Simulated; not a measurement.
```sh
dft run in.yaml --threads 2 --pin off --events-out ev --progress --plain --max-ram 4352MiB
```

```yaml
crystal:
  periodic: [false, false, false]
  atoms:
    - {symbol: B, position_ang: [-0.795419, 1.522745, 0.463630]}
    - {symbol: C, position_ang: [0.477603, 0.703357, 0.268421]}
    - {symbol: Si, position_ang: [0.180091, -1.145665, 0.106319]}
    - {symbol: Cl, position_ang: [-0.697154, -1.518605, -1.708409]}
    - {symbol: H, position_ang: [1.018664, 1.062146, -0.617912]}
    - {symbol: H, position_ang: [1.101980, 0.875812, 1.159907]}
    - {symbol: H, position_ang: [1.469553, -1.871286, 0.153719]}
    - {symbol: H, position_ang: [-0.718148, -1.629765, 1.177256]}
basis:
  gaussian: {orbitals: def2-TZVPP}
hamiltonian: {xc: {name: B3LYP}, dispersion: d4}
```

Work out the structure from the coordinates.

It has 8 atoms: 1 carbon, 4 hydrogen, 1 boron, 1 chlorine and 1 silicon (CH₄BClSi). This geometry has C1 symmetry. Coordination: 1 C tetrahedral; 1 Si tetrahedral.

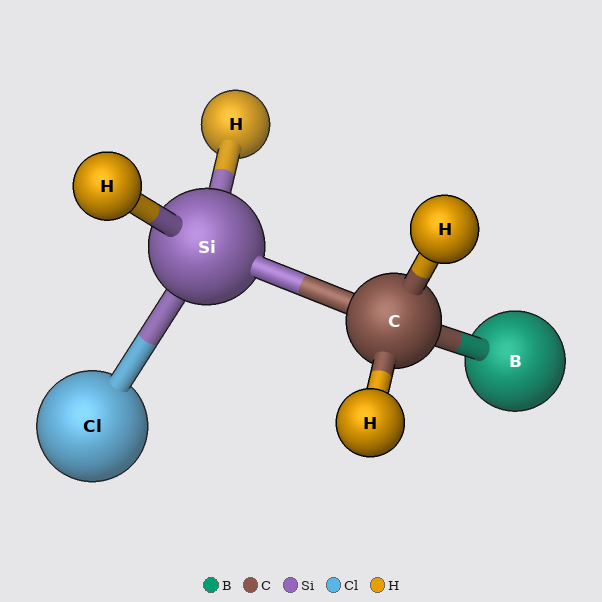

Time and hardware: the B3LYP-D4/def2-TZVPP run behind this (8 atoms in its input) took 3.3 s on 2 threads of Arm Neoverse V1. The host was shared, so the time is rough. The program was a development build.
